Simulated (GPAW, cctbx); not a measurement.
# How the k-point mesh changes the density of TiSe

TiSe, hexagonal, space group P6₃/mmc (No. 194), with a = 3.428 Å and c = 6.777 Å. Three structure factors of the conventional cell, by PBE in GPAW, with meshes from 3 × 3 × 1 to 6 × 6 × 3 at a cutoff of 450 eV. The cell and the atoms were relaxed with PBE first.

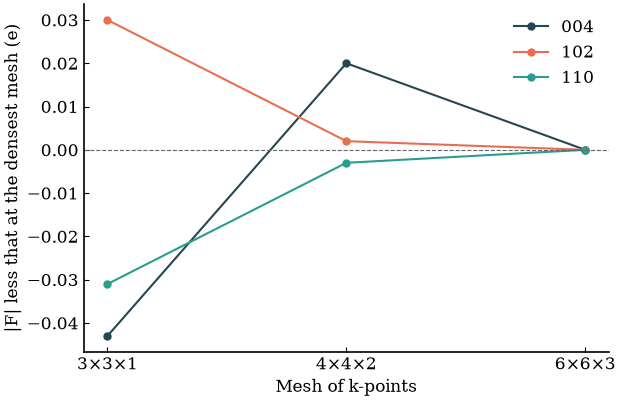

At 3 × 3 × 1 the worst of the three is off by 0.043 e from the last run. From 4 × 4 × 2 on, all three stay within 0.02 e of it. Bonding changes these structure factors by 0.26, 0.17 and 0.17 e.

Values given without a source come from calculations.

What the underlying runs cost (TiSe), on shared hosts:

| program | run | level | atoms | k-mesh | cutoff | hardware | runs | wall time |
| --- | --- | --- | --- | --- | --- | --- | --- | --- |
| GPAW | SCF and density | PBE | 4 | 6×6×3 | 450 eV | 4 MPI ranks of Arm Neoverse N1 | 1 | 16 s |
| cctbx | structure factors | – | – | – | – | 1 thread of Arm Neoverse N1 | 3 | 0.39 to 0.43 s each |
| GPAW | SCF and density | PBE | 4 | 3×3×1 | 450 eV | 4 MPI ranks of Arm Neoverse N1 | 1 | 9 s |
| GPAW | SCF and density | PBE | 4 | 4×4×2 | 450 eV | 4 MPI ranks of Arm Neoverse N1 | 1 | 11 s |

Each time is that of one step. Some steps read the files of earlier runs, which need not all be listed here.
